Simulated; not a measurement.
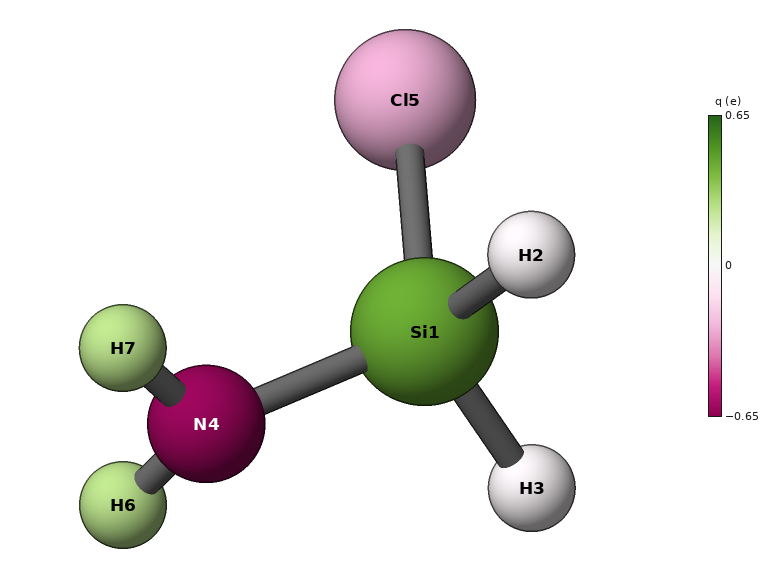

Atoms are coloured by their Mulliken charges. The computed structure is the end point of a PBE0-D4/def2-TZVP optimisation. Level of theory: RKS PBE0-D4/def2-TZVP.

List the Mulliken charges.

```
atom  value (e)
 Si1       0.44
  H2      −0.02
  H3      −0.02
  N4      −0.62
 Cl5      −0.27
  H6       0.25
  H7       0.25
```

Mulliken values depend strongly on the basis set and can even reverse the polarity of a bond.

Timing: the PBE0-D4/def2-TZVP relaxation behind this (7 atoms in its input) took 7 s (wall time) on 4 threads of Intel Xeon Platinum 8488C. The host was shared, so the time is rough. The program was a development build.
